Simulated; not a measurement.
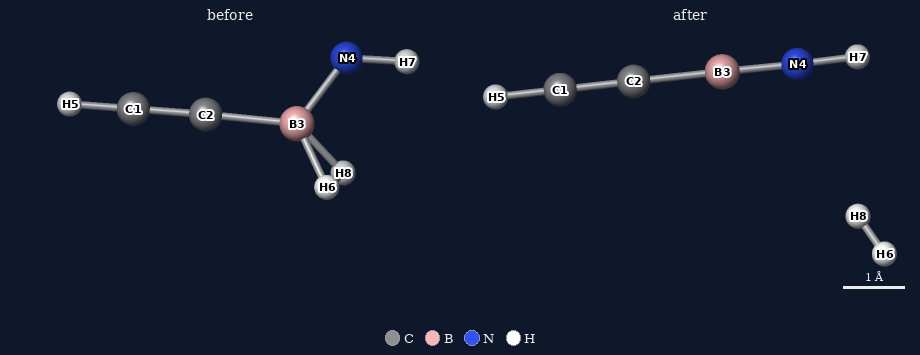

The structure of C$_{2}$H$_{4}$BN before (left) and after (right) a relaxation, at one scale.

A ball-and-stick model, seen face on.



Method: RKS PBE-D4/def2-SVP. Settings: force threshold 0.03 eV/Å; at most 250 steps.

Question: Summarise the run.

Answer: The energy falls by 3.389 eV in 26 accepted moves (30 points after the start). The largest force component goes from 9.7 to 0.025 eV/Å. The line search rejected the trial steps at points 12, 15, 23, 28 of the run, counted from 0. The forces were under the threshold at step 14 (counted from 0), but the run went on from there. H6 moves most after the best rigid fit: 1.97 Å. Largest moves by element: H 1.97 Å, B 1.05 Å, C 0.77 Å, N 0.19 Å. Some distances before and after: B3–H6 1.196 → 4.071 Å, B3–H8 1.150 → 3.308 Å, H6–H8 0.623 → 0.770 Å, B3–N4 1.388 → 1.257 Å. Bonds break: B3–H6 (1.20 → 4.07 Å), B3–H8 (1.15 → 3.31 Å). Bond angles that change, for instance: C2–B3–N4 120.3° → 179.5°, B3–N4–H7 122.7° → 178.6°.

Time and hardware: a run of the calculation behind this (8 atoms in its input) took 34 s (wall time) on 2 threads of Intel Xeon Platinum 8259CL. The command was `dft run in.yaml --threads 2 --pin off --events-out ev --progress --plain --max-ram 4352MiB`. The host was shared with other jobs. The program was a development build.
